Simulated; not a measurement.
```xyz
8
charge -1, multiplicity 1
Si   -0.9275   -1.5262    0.1216
O    -0.7276    1.4511   -1.8405
Si    0.5023   -0.3563    1.2990
H    -1.4843    0.8574   -1.8982
H    -0.2368    1.0294   -1.1110
H     0.2479   -2.3284   -0.4603
H     1.9980   -0.4844    1.4190
H     0.1299    0.7491    2.2498
```

Describe the molecule in this file.

The species is H₅OSi₂⁻. Judged by distances it falls into 2 fragments: Si2H3, H2O. The point group is C1. Coordination: 1 Si bent; 1 O bent; 1 Si trigonal planar.

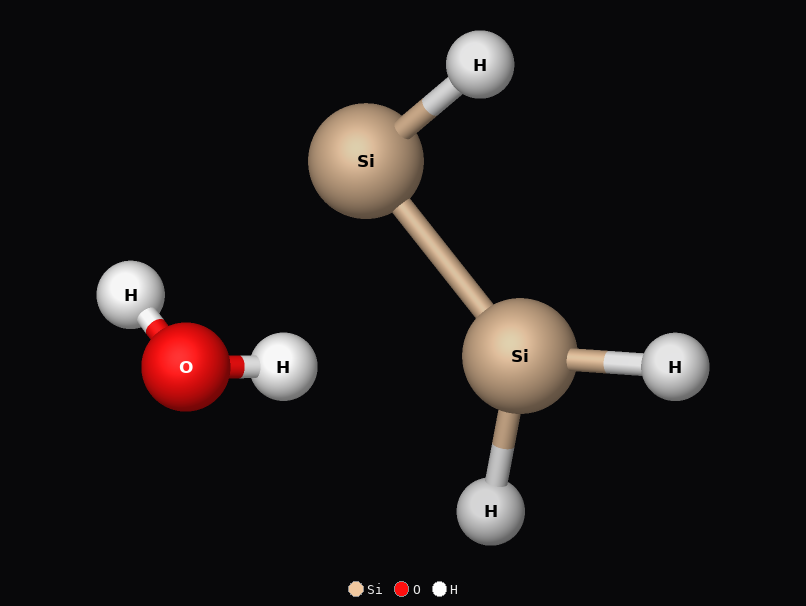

(Drawn from a calculation with the program.)

The r2SCAN-D4/def2-TZVPPD run behind this (8 atoms in its input) took 6.5 s (wall time) on 2 threads of Arm Neoverse V1. The host was shared, so the time is rough. The program was a development build.
